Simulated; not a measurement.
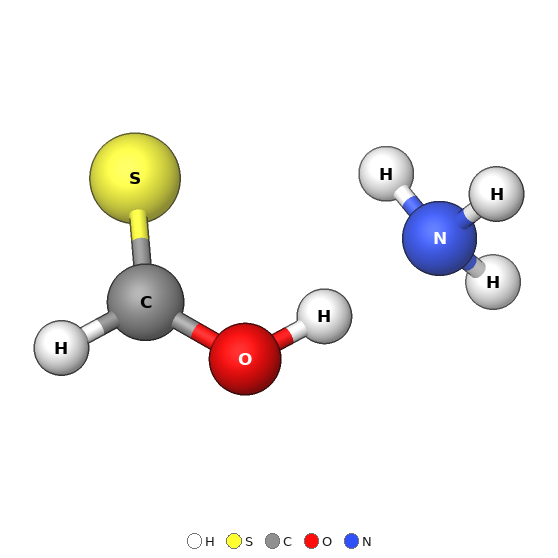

Every bond is drawn as one stick, whatever its order.

Computed geometry: PBE0-D4/def2-TZVP optimisation.

Count the atoms of each element.

Answer. CH5NOS, 9 atoms: 1 carbon, 5 hydrogen, 1 nitrogen, 1 oxygen and 1 sulfur. Judged by distances it falls into 2 fragments: NH3, CH2OS.

What is the point group of this geometry?

Answer. Cs.

How many bonds of each kind are drawn?

Answer. 3 N–H, 1 C–O, 1 C–S, 1 C–H, 1 O–H. Sticks follow a distance rule.

Time and hardware: the PBE0-D4/def2-TZVP run behind this (9 atoms in its input) took 31 s on 4 threads (processor not recorded). The program was a development build.
